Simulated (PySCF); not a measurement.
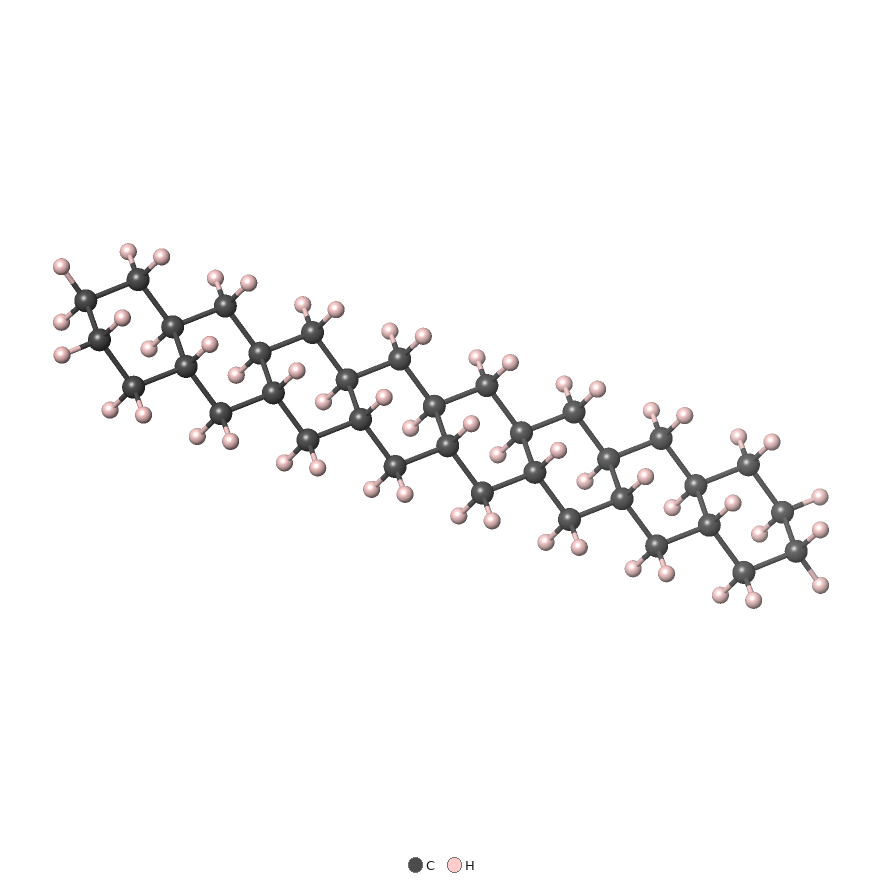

Computed geometry: GFN2-xTB optimisation. No frequency run is at hand to confirm it as a minimum. Properties computed with CAM-B3LYP/6-31G*, gas phase (PySCF 2.14.0). Excitations: vertical, Tamm–Dancoff approximation.

Computed properties:

The species is C₃₄H₅₄.
- dipole moment: 0.00 D
- HOMO energy (Kohn–Sham orbital): −8.03 eV
- LUMO energy (Kohn–Sham orbital): 3.31 eV
- HOMO–LUMO gap: 11.34 eV
- mean static polarisability: 331.3 bohr³
- lowest vertical singlet excitation: 8.69 eV
- its oscillator strength: 0.073

The PySCF run behind this (88 atoms in its input) needed 4 min of wall time on 4 threads of Arm Neoverse V2, with a peak memory of 2.7 GiB. The host was shared with other jobs, which can slow a run.
